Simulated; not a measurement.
# ZnO: geometry relaxation (part 1 of 2)

ZnO (P3m1, 14 atoms in the cell), computed with DFT r2SCAN, scalar-relativistic, plane waves, PAW, no spin polarisation.

The structure was built on a prototype by a generator; it need not be a known phase. It belongs to a series of runs on one base structure; here: stacking ABABCBC.

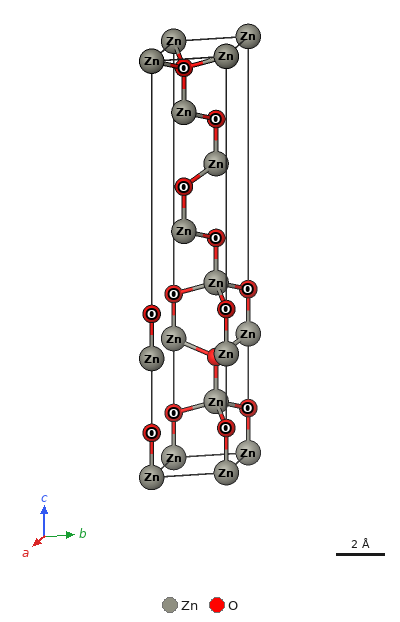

The starting structure (ball-and-stick view of the cell of the calculation, seen slightly off an axis).

### Summary

```json
{"quantity": "outcome", "value": "converged"}
{"quantity": "space group (tolerance 0.01 Å)", "value": "P3m1 (156)"}
{"quantity": "electrons treated", "value": "126"}
{"quantity": "free energy", "value": "−27264.4299 eV"}
{"quantity": "Fermi energy", "value": "7.570 eV"}
{"quantity": "gap on the k-point mesh", "value": "1.18 eV"}
{"quantity": "pressure", "value": "0.01 GPa"}
{"quantity": "final volume", "value": "165.24 Å³"}
{"quantity": "largest force (length of the vector) at the end", "value": "under 0.001 eV/Å"}
{"quantity": "final cell", "value": "a = 3.228 Å, b = 3.228 Å, c = 18.316 Å, α = 90.00°, β = 90.00°, γ = 120.00°"}
{"quantity": "hardware", "value": "1 thread of Intel Xeon @ 2.70GHz, 189 GiB of memory available, shared host"}
{"quantity": "wall time", "value": "7.2 min"}
{"quantity": "peak memory", "value": "0.94 GiB"}
```

### The input
```yaml
crystal:
  lattice:
    - [3.2352036774, 0.0, 0.0]
    - [-1.6176018387, 2.801768571, 0.0]
    - [0.0, 0.0, 18.2399821406]
  atoms:
    - { symbol: Zn, position: [0.0, 0.0, 0.0] }
    - { symbol: O, position: [0.0, 0.0, 0.1071428571] }
    - { symbol: Zn, position: [0.3333333333, 0.6666666667, 0.1428571429] }
    - { symbol: O, position: [0.3333333333, 0.6666666667, 0.25] }
    - { symbol: Zn, position: [0.0, 0.0, 0.2857142857] }
    - { symbol: O, position: [0.0, 0.0, 0.3928571429] }
    - { symbol: Zn, position: [0.3333333333, 0.6666666667, 0.4285714286] }
    - { symbol: O, position: [0.3333333333, 0.6666666667, 0.5357142857] }
    - { symbol: Zn, position: [0.6666666667, 0.3333333333, 0.5714285714] }
    - { symbol: O, position: [0.6666666667, 0.3333333333, 0.6785714286] }
    - { symbol: Zn, position: [0.3333333333, 0.6666666667, 0.7142857143] }
    - { symbol: O, position: [0.3333333333, 0.6666666667, 0.8214285714] }
    - { symbol: Zn, position: [0.6666666667, 0.3333333333, 0.8571428571] }
    - { symbol: O, position: [0.6666666667, 0.3333333333, 0.9642857143] }
basis:
  ecutwfc: 500
kpoints:
  mp_grid: { grid: [12, 12, 2] }
hamiltonian:
  xc: r2scan
scf:
  occupations: { method: gaussian, width: 0.02 }
output:
  forces: true
  stress: true
  eigenvalues: true
  populations: true
relax:
  adjacent_minimum: "off"
  f_tol: 0.01
  max_steps: 45
  cell: { stress_tol: 0.05 }
```

Launch command:
```bash
dft run input.yaml --threads 1 --pin off --max-ram 2560MiB --backend cpu --events-out ev --progress --plain --runs-dir out
```

### What the program printed
```
Engine: dft, x86_64-unknown-linux-gnu
Pseudopotentials: kind: paw
Pseudopotential: Zn, paw, valence charge 12, recommended cutoff 500 eV (meta_gga), Zn.paw
Pseudopotential: O, paw, valence charge 6, recommended cutoff 500 eV (meta_gga), O.paw
Functional definition: r2SCAN
  parameter k0 = 0.174
  parameter k1 = 0.065
  parameter a1 = 4.9479
  exchange = r2scan_x(k0 = k0, k1 = k1, a1 = a1)
  correlation = r2scan_c
Crystal: 14 atoms, lattice volume = 165.333 Å³
Basis set: ecut = 500 eV, 4153 PW (Γ), exchange–correlation on 96×96×540 points (64 copies of the dense FFT grid, shifted against one another)
Bands: 77, of which v1, the nominal top of the filled ones, is band 63 counted from 1 (62 counted from 0)
Symmetry: 6 space group operations
Space group: P3m1 (ITA 156), of the structure as read, at distance tolerance 5.5e-5 Å
k-points: 38 of 288 (time reversal used)
Non-local potential: Zn, projectors of the file, l = 0: 2, l = 1: 2, l = 2: 3, l = 3: 1
Non-local potential: O, projectors of the file, l = 0: 2, l = 1: 2, l = 2: 1
PAW form: soft (Blöchl's): semilocal exchange-correlation on the pseudo side does not see the compensation charge
PAW frozen core: Zn, regenerated for the run's functional (the file was generated under x = pbe(κ = 0.804, μ = 0.2195149727645171), c = pbe(β = 0.06672455060314922))
PAW frozen core: O, regenerated for the run's functional (the file was generated under x = pbe(κ = 0.804, μ = 0.2195149727645171), c = pbe(β = 0.06672455060314922))
PAW one-centre angular grid: Zn, 590 points (default); XC on 261 of its mesh's 2673 points in the sphere
PAW one-centre angular grid: O, 302 points (default); XC on 160 Gauss nodes
Initial density: superposition of atomic densities (neutral atoms: chi_scale 0, normalization atom), corrected by the library's trained network
Initial wavefunctions: pseudopotential atomic-orbital guess
Functional: x = r2scan, c = r2scan; τ floored in thin density (d = 2e-4 eV/Å³)
SCF iter   1: F=—  HF=-27264.343015 eV  |F-HF|=—  |Δ(HF+E_count)|=         —  Δρ=2.02e-2  dr2=3.31e-1  dr2_τ=3.52e-1  ethr=1.77e-3  ⟨swp⟩=6.0  Hψ=10806  notcnv=0  defer=16
preconditioner: auto → Resta (q_TF=auto, 2.608 Å⁻¹)  ε∞=6.6  [insulator: Δε(μ)=1.337 eV  Ē_g=13.742 eV  σ=0.020 eV  W_gap=1.00  n_scr=56 (ndim 8)  ℏωp=32.4 eV  f_vac=0.026  D(μ)=0.00/eV (n_scr^D=0)  ε∞_Penn≈6.6]
SCF iter   2: F=—  HF=-27264.429567 eV  |F-HF|=—  |Δ(HF+E_count)|=   8.66e-2  Δρ=4.92e-3  dr2=3.31e-2  dr2_τ=2.39e-3  ethr=2.63e-4  ⟨swp⟩=2.4  Hψ=5806  notcnv=0  defer=299
SCF iter   3: F=—  HF=-27264.420631 eV  |F-HF|=—  |Δ(HF+E_count)|=   8.94e-3  Δρ=4.77e-3  dr2=1.92e-2  dr2_τ=7.37e-4  ethr=2.62e-5  ⟨swp⟩=2.0  Hψ=4989  notcnv=0  defer=299
SCF iter   4: F=—  HF=-27264.416378 eV  |F-HF|=—  |Δ(HF+E_count)|=   4.25e-3  Δρ=5.49e-4  dr2=4.48e-4  dr2_τ=9.70e-5  ethr=1.52e-5  ⟨swp⟩=2.9  Hψ=4927  notcnv=0  defer=299
SCF iter   5: F=—  HF=-27264.416638 eV  |F-HF|=—  |Δ(HF+E_count)|=   2.60e-4  Δρ=3.02e-4  dr2=1.00e-4  dr2_τ=7.26e-6  ethr=3.55e-7  ⟨swp⟩=2.3  Hψ=4432  notcnv=0  defer=299
SCF iter   6: F=—  HF=-27264.416712 eV  |F-HF|=—  |Δ(HF+E_count)|=   7.40e-5  Δρ=6.26e-5  dr2=6.47e-6  dr2_τ=1.45e-7  ethr=7.96e-8  ⟨swp⟩=2.0  Hψ=4744  notcnv=0  defer=299
SCF iter   7: F=—  HF=-27264.416804 eV  |F-HF|=—  |Δ(HF+E_count)|=   9.19e-5  Δρ=5.19e-5  dr2=2.48e-6  dr2_τ=7.15e-8  ethr=5.14e-9  ⟨swp⟩=2.0  Hψ=4811  notcnv=0  defer=299
SCF iter   8: F=—  HF=-27264.416802 eV  |F-HF|=—  |Δ(HF+E_count)|=   1.47e-6  Δρ=1.51e-5  dr2=3.69e-7  dr2_τ=1.59e-8  ethr=1.97e-9  ⟨swp⟩=2.0  Hψ=4755  notcnv=0  defer=299
SCF iter   9: F=—  HF=-27264.416802 eV  |F-HF|=—  |Δ(HF+E_count)|=   7.00e-8  Δρ=1.15e-5  dr2=1.86e-7  dr2_τ=2.27e-8  ethr=7.94e-11  ⟨swp⟩=10.6  Hψ=14707  notcnv=0
SCF iter  10: F=-27264.416802 eV  HF=-27264.416802 eV  |F-HF|=7.03e-9  |Δ(HF+E_count)|=   4.18e-8  Δρ=3.14e-6  dr2=1.24e-8  dr2_τ=2.13e-9  ethr=7.94e-11  ⟨swp⟩=4.0  Hψ=10008  notcnv=0
SCF 1 converged in 10 iterations: F = -27264.416802 eV  dr2 = 1.24e-8
  greatest PAW one-centre occupation: 0.987 electrons in one spin orbital (limit 2), on the Zn atom at site 6 (counted from 0), in its partial waves of l = 2
relax step   1: F+E_penalty+E_count = -27264.41680243 eV  Δ(F+E_penalty+E_count) = +0.000e0 eV  max|allowed force component| = 1.845e-1 eV/Å  Δτ_max = 0.0000 Å  P = -0.034 GPa  Ω = 165.333 Å³  (10 SCF iters, dr2 threshold 1.00e-7 eV, accepted)
Crystal: 14 atoms, lattice volume = 165.291 Å³
Initial density: handed on by an earlier stage of this run
Initial wavefunctions: those handed on with the density
iter 1 solved again at ethr=1.03e-7 eV; its pass at ethr=3.10e-3 eV (dr2=1.30e-4 eV) is discarded
SCF iter   1: F=—  HF=-27264.423209 eV  |F-HF|=—  |Δ(HF+E_count)|=         —  Δρ=4.66e-4  dr2=1.59e-4  dr2_τ=1.24e-3  ethr=1.03e-7  ⟨swp⟩=3.1  Hψ=14197  notcnv=0
preconditioner: auto → Resta (q_TF=auto, 2.608 Å⁻¹)  ε∞=6.7  [insulator: Δε(μ)=1.189 eV  Ē_g=13.538 eV  σ=0.020 eV  W_gap=1.00  n_scr=56 (ndim 8)  ℏωp=32.4 eV  f_vac=0.028  D(μ)=0.00/eV (n_scr^D=0)  ε∞_Penn≈6.7]
SCF iter   2: F=—  HF=-27264.423956 eV  |F-HF|=—  |Δ(HF+E_count)|=   7.47e-4  Δρ=2.62e-4  dr2=4.73e-5  dr2_τ=1.77e-6  ethr=1.03e-7  ⟨swp⟩=2.0  Hψ=5320  notcnv=0
SCF iter   3: F=—  HF=-27264.423956 eV  |F-HF|=—  |Δ(HF+E_count)|=   1.06e-7  Δρ=6.09e-5  dr2=5.66e-6  dr2_τ=6.49e-7  ethr=3.75e-8  ⟨swp⟩=2.5  Hψ=5220  notcnv=0
SCF iter   4: F=-27264.423956 eV  HF=-27264.423957 eV  |F-HF|=4.15e-7  |Δ(HF+E_count)|=   1.05e-6  Δρ=3.10e-5  dr2=1.14e-6  dr2_τ=9.52e-8  ethr=1.11e-9  ⟨swp⟩=7.8  Hψ=14204  notcnv=0
SCF 2 converged in 4 iterations: F = -27264.423956 eV  dr2 = 1.14e-6
relax step   2: F+E_penalty+E_count = -27264.42395619 eV  Δ(F+E_penalty+E_count) = -7.154e-3 eV  max|allowed force component| = 1.263e-1 eV/Å  Δτ_max = 0.0025 Å  P = -0.024 GPa  Ω = 165.291 Å³  energy of the carried Pulay correction = +2.662e-5 eV  (4 SCF iters, dr2 threshold 1.40e-6 eV, accepted)
Crystal: 14 atoms, lattice volume = 165.206 Å³
Basis set: ecut = 500 eV, 4165 PW (Γ), exchange–correlation on 96×96×540 points (64 copies of the dense FFT grid, shifted against one another)
iter 1 solved again at ethr=1.77e-7 eV; its pass at ethr=3.10e-3 eV (dr2=2.23e-4 eV) is discarded
SCF iter   1: F=—  HF=-27264.427799 eV  |F-HF|=—  |Δ(HF+E_count)|=         —  Δρ=5.70e-4  dr2=2.73e-4  dr2_τ=2.09e-3  ethr=1.77e-7  ⟨swp⟩=3.1  Hψ=13497  notcnv=0
preconditioner: auto → Resta (q_TF=auto, 2.608 Å⁻¹)  ε∞=6.7  [insulator: Δε(μ)=1.183 eV  Ē_g=13.544 eV  σ=0.020 eV  W_gap=1.00  n_scr=56 (ndim 8)  ℏωp=32.4 eV  f_vac=0.028  D(μ)=0.00/eV (n_scr^D=0)  ε∞_Penn≈6.7]
SCF iter   2: F=—  HF=-27264.428634 eV  |F-HF|=—  |Δ(HF+E_count)|=   8.35e-4  Δρ=2.41e-4  dr2=5.16e-5  dr2_τ=4.18e-6  ethr=1.77e-7  ⟨swp⟩=2.0  Hψ=5345  notcnv=0
SCF iter   3: F=—  HF=-27264.428634 eV  |F-HF|=—  |Δ(HF+E_count)|=   3.45e-7  Δρ=5.80e-5  dr2=4.77e-6  dr2_τ=5.44e-7  ethr=4.10e-8  ⟨swp⟩=2.0  Hψ=5031  notcnv=0
SCF iter   4: F=-27264.428636 eV  HF=-27264.428636 eV  |F-HF|=4.81e-7  |Δ(HF+E_count)|=   2.04e-6  Δρ=3.13e-5  dr2=1.15e-6  dr2_τ=1.03e-7  ethr=1.11e-9  ⟨swp⟩=7.3  Hψ=13402  notcnv=0
SCF 3 converged in 4 iterations: F = -27264.428636 eV  dr2 = 1.15e-6
relax step   3: F+E_penalty+E_count = -27264.42863556 eV  Δ(F+E_penalty+E_count) = -4.679e-3 eV  max|allowed force component| = 4.485e-2 eV/Å  Δτ_max = 0.0027 Å  P = +0.033 GPa  Ω = 165.206 Å³  energy of the carried Pulay correction = +8.113e-5 eV  (4 SCF iters, dr2 threshold 1.40e-6 eV, accepted)
Crystal: 14 atoms, lattice volume = 165.213 Å³
iter 1 solved again at ethr=2.26e-6 eV; its pass at ethr=3.10e-3 eV (dr2=2.84e-3 eV) is discarded
SCF iter   1: F=—  HF=-27264.428135 eV  |F-HF|=—  |Δ(HF+E_count)|=         —  Δρ=1.99e-3  dr2=2.84e-3  dr2_τ=1.68e-2  ethr=2.26e-6  ⟨swp⟩=2.9  Hψ=12093  notcnv=0
preconditioner: auto → Resta (q_TF=auto, 2.608 Å⁻¹)  ε∞=6.7  [insulator: Δε(μ)=1.185 eV  Ē_g=13.542 eV  σ=0.020 eV  W_gap=1.00  n_scr=56 (ndim 8)  ℏωp=32.4 eV  f_vac=0.029  D(μ)=0.00/eV (n_scr^D=0)  ε∞_Penn≈6.7]
SCF iter   2: F=—  HF=-27264.429787 eV  |F-HF|=—  |Δ(HF+E_count)|=   1.65e-3  Δρ=9.16e-4  dr2=5.81e-4  dr2_τ=2.74e-5  ethr=2.25e-6  ⟨swp⟩=2.1  Hψ=5854  notcnv=0
SCF iter   3: F=—  HF=-27264.429742 eV  |F-HF|=—  |Δ(HF+E_count)|=   4.56e-5  Δρ=1.44e-4  dr2=2.04e-5  dr2_τ=2.38e-6  ethr=4.61e-7  ⟨swp⟩=2.1  Hψ=4824  notcnv=0
SCF iter   4: F=—  HF=-27264.429854 eV  |F-HF|=—  |Δ(HF+E_count)|=   1.12e-4  Δρ=6.01e-5  dr2=4.36e-6  dr2_τ=2.26e-7  ethr=1.62e-8  ⟨swp⟩=2.0  Hψ=5180  notcnv=0
SCF iter   5: F=—  HF=-27264.429856 eV  |F-HF|=—  |Δ(HF+E_count)|=   1.94e-6  Δρ=4.21e-5  dr2=1.91e-6  dr2_τ=7.03e-8  ethr=3.46e-9  ⟨swp⟩=2.0  Hψ=5054  notcnv=0
SCF iter   6: F=—  HF=-27264.429855 eV  |F-HF|=—  |Δ(HF+E_count)|=   1.12e-6  Δρ=9.23e-6  dr2=1.48e-7  dr2_τ=4.81e-9  ethr=1.52e-9  ⟨swp⟩=2.0  Hψ=5054  notcnv=0
SCF iter   7: F=-27264.429855 eV  HF=-27264.429855 eV  |F-HF|=3.50e-8  |Δ(HF+E_count)|=   7.52e-8  Δρ=6.65e-6  dr2=5.45e-8  dr2_τ=8.33e-9  ethr=9.98e-11  ⟨swp⟩=5.4  Hψ=11341  notcnv=0
SCF 4 converged in 7 iterations: F = -27264.429855 eV  dr2 = 5.45e-8
relax step   4: F+E_penalty+E_count = -27264.42985476 eV  Δ(F+E_penalty+E_count) = -1.219e-3 eV  max|allowed force component| = 1.243e-2 eV/Å  Δτ_max = 0.0077 Å  P = +0.027 GPa  Ω = 165.213 Å³  energy of the carried Pulay correction = +7.612e-5 eV  (7 SCF iters, dr2 threshold 1.26e-7 eV, accepted)
Crystal: 14 atoms, lattice volume = 165.239 Å³
iter 1 solved again at ethr=1.30e-7 eV; its pass at ethr=3.10e-3 eV (dr2=1.64e-4 eV) is discarded
SCF iter   1: F=—  HF=-27264.429780 eV  |F-HF|=—  |Δ(HF+E_count)|=         —  Δρ=4.78e-4  dr2=1.63e-4  dr2_τ=9.57e-4  ethr=1.30e-7  ⟨swp⟩=2.9  Hψ=11605  notcnv=0
preconditioner: auto → Resta (q_TF=auto, 2.608 Å⁻¹)  ε∞=6.7  [insulator: Δε(μ)=1.184 eV  Ē_g=13.542 eV  σ=0.020 eV  W_gap=1.00  n_scr=56 (ndim 8)  ℏωp=32.4 eV  f_vac=0.028  D(μ)=0.00/eV (n_scr^D=0)  ε∞_Penn≈6.7]
SCF iter   2: F=—  HF=-27264.429903 eV  |F-HF|=—  |Δ(HF+E_count)|=   1.23e-4  Δρ=2.22e-4  dr2=3.38e-5  dr2_τ=1.50e-6  ethr=1.29e-7  ⟨swp⟩=2.0  Hψ=5291  notcnv=0
SCF iter   3: F=—  HF=-27264.429900 eV  |F-HF|=—  |Δ(HF+E_count)|=   2.63e-6  Δρ=3.58e-5  dr2=1.29e-6  dr2_τ=1.43e-7  ethr=2.68e-8  ⟨swp⟩=2.0  Hψ=4589  notcnv=0
SCF iter   4: F=—  HF=-27264.429984 eV  |F-HF|=—  |Δ(HF+E_count)|=   8.41e-5  Δρ=1.77e-5  dr2=3.47e-7  dr2_τ=1.95e-8  ethr=1.02e-9  ⟨swp⟩=2.0  Hψ=5090  notcnv=0
SCF iter   5: F=—  HF=-27264.429984 eV  |F-HF|=—  |Δ(HF+E_count)|=   4.93e-8  Δρ=9.02e-6  dr2=1.02e-7  dr2_τ=3.53e-9  ethr=2.75e-10  ⟨swp⟩=2.0  Hψ=5054  notcnv=0
SCF iter   6: F=—  HF=-27264.429984 eV  |F-HF|=—  |Δ(HF+E_count)|=   2.89e-8  Δρ=2.54e-6  dr2=1.21e-8  dr2_τ=5.72e-10  ethr=8.10e-11  ⟨swp⟩=2.0  Hψ=5054  notcnv=0
SCF iter   7: F=-27264.429984 eV  HF=-27264.429984 eV  |F-HF|=2.26e-9  |Δ(HF+E_count)|=   3.53e-9  Δρ=1.69e-6  dr2=3.64e-9  dr2_τ=5.07e-10  ethr=7.67e-12  ⟨swp⟩=4.8  Hψ=10698  notcnv=0
SCF 5 converged in 7 iterations: F = -27264.429984 eV  dr2 = 3.64e-9
relax step   5: F+E_penalty+E_count = -27264.42998426 eV  Δ(F+E_penalty+E_count) = -1.295e-4 eV  max|allowed force component| = 3.178e-4 eV/Å  Δτ_max = 0.0018 Å  P = +0.005 GPa  Ω = 165.239 Å³  energy of the carried Pulay correction = +6.000e-5 eV  (7 SCF iters, dr2 threshold 9.66e-9 eV, accepted)
Initial wavefunctions: pseudopotential atomic-orbital guess (no wavefunctions were taken with the density)
iter 1 solved again at ethr=9.60e-8 eV; its pass at ethr=3.10e-3 eV (dr2=1.21e-4 eV) is discarded
SCF iter   1: F=—  HF=-27264.429838 eV  |F-HF|=—  |Δ(HF+E_count)|=         —  Δρ=2.66e-5  dr2=4.90e-8  dr2_τ=1.18e-7  ethr=9.60e-8  ⟨swp⟩=3.4  Hψ=19513  notcnv=0  defer=3
SCF iter   2: F=—  HF=-27264.429921 eV  |F-HF|=—  |Δ(HF+E_count)|=   8.31e-5  Δρ=1.36e-5  dr2=1.26e-8  dr2_τ=8.95e-8  ethr=3.89e-11  ⟨swp⟩=2.1  Hψ=5356  notcnv=0  defer=3
SCF iter   3: F=—  HF=-27264.429921 eV  |F-HF|=—  |Δ(HF+E_count)|=   2.82e-7  Δρ=1.21e-6  dr2=1.08e-9  dr2_τ=4.83e-10  ethr=1.00e-11  ⟨swp⟩=2.0  Hψ=5300  notcnv=0  defer=2
SCF iter   4: F=-27264.429921 eV  HF=-27264.429921 eV  |F-HF|=7.28e-12  |Δ(HF+E_count)|=  7.17e-10  Δρ=2.29e-7  dr2=4.51e-11  dr2_τ=7.50e-12  ethr=1.00e-12  ⟨swp⟩=4.0  Hψ=13582  notcnv=0
SCF 6 converged in 4 iterations: F = -27264.429921 eV  dr2 = 4.51e-11
relax step   6: F+E_penalty+E_count = -27264.42992143 eV  Δ(F+E_penalty+E_count) = +6.284e-5 eV  max|allowed force component| = 3.263e-4 eV/Å  Δτ_max = 0.0000 Å  P = +0.005 GPa  Ω = 165.239 Å³  stress off target by 1.12e-2 GPa  SCF on the basis re-selected at this cell (its energy is not comparable with the rows above)  (4 SCF iters)
```

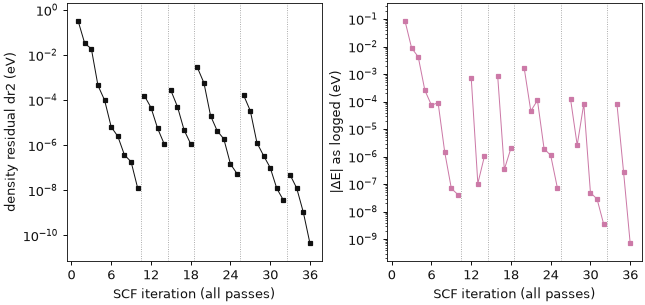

Convergence of the self-consistent field: density residual dr2 and size of the energy change against the SCF iteration. The dotted lines part the SCF passes of the relaxation: geometry steps, rejected trials and re-solves on a re-selected basis. The 6 passes take 4 to 10 iterations each, 36 in all.

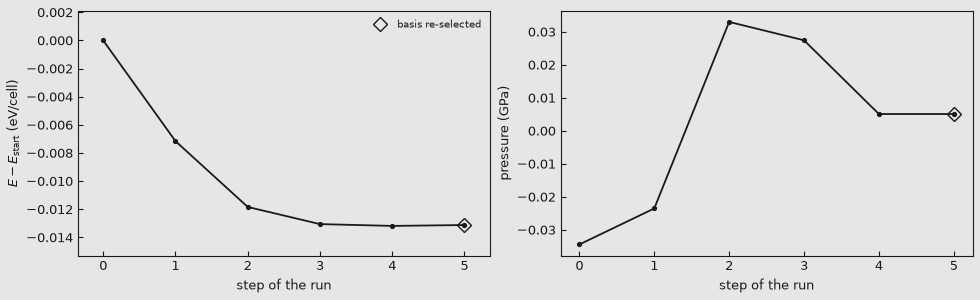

Progress of the relaxation, step by step (the first geometry is step 0 here and step 1 in the log). After 4 geometry steps the energy has fallen by 13.2 meV per cell of the calculation. The largest force component goes from 0.18 to 0.00033 eV/Å. Pressure: −0.03 GPa at the start and 0.01 GPa at the end. The largest moves relative to the cell, 0.010 Å, are those of O2 and Zn13. Largest moves by element: O 0.010 Å, Zn 0.009 Å. A last SCF at the same geometry on a re-selected plane-wave basis shifts the energy by +0.1 meV per cell of the calculation. (Atoms are counted from 1 in the order of the input.)
